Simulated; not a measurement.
```xyz
8
charge 0, multiplicity 1
Cl   -2.4126    1.2394   -0.6106
B    -1.0414    0.3878    0.0001
C     0.3752    0.7678    0.3695
Si    0.1899   -1.0698   -0.2780
H     0.8851    1.6598    0.0126
H     0.7046    0.4903    1.3756
H     0.6131   -1.4849   -1.6382
H     0.6861   -1.9905    0.7690
```

What structure does this define?

It has 8 atoms: 1 carbon, 4 hydrogen, 1 boron, 1 chlorine and 1 silicon (CH₄BClSi). Its SMILES string is `ClB1C[SiH2]1`. Independent rings (smallest set): 1 of 3 members. Among its groups: Si–H bond. The point group is C1.

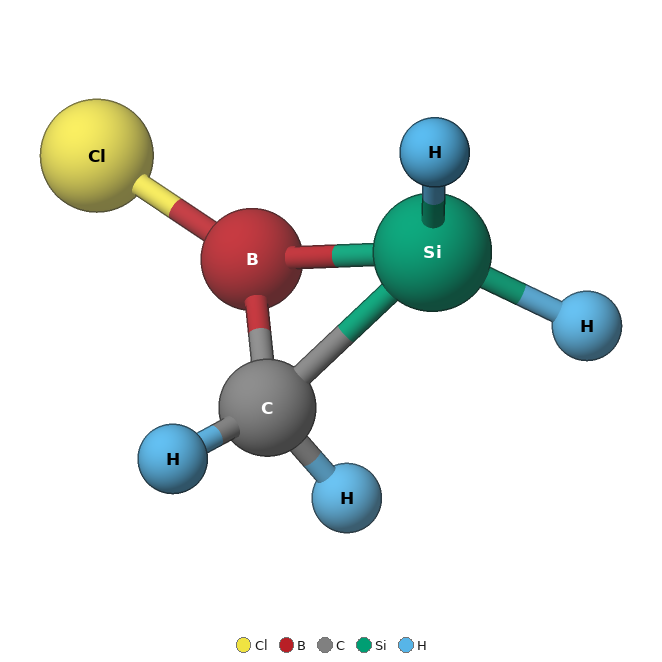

Figure made from data computed with an electronic-structure code.

Time and hardware: the PBE-D4/def2-TZVPP run behind this (8 atoms in its input) needed 2.7 s of wall time on 2 threads of Arm Neoverse V1. The host was shared, and the program was a development build.
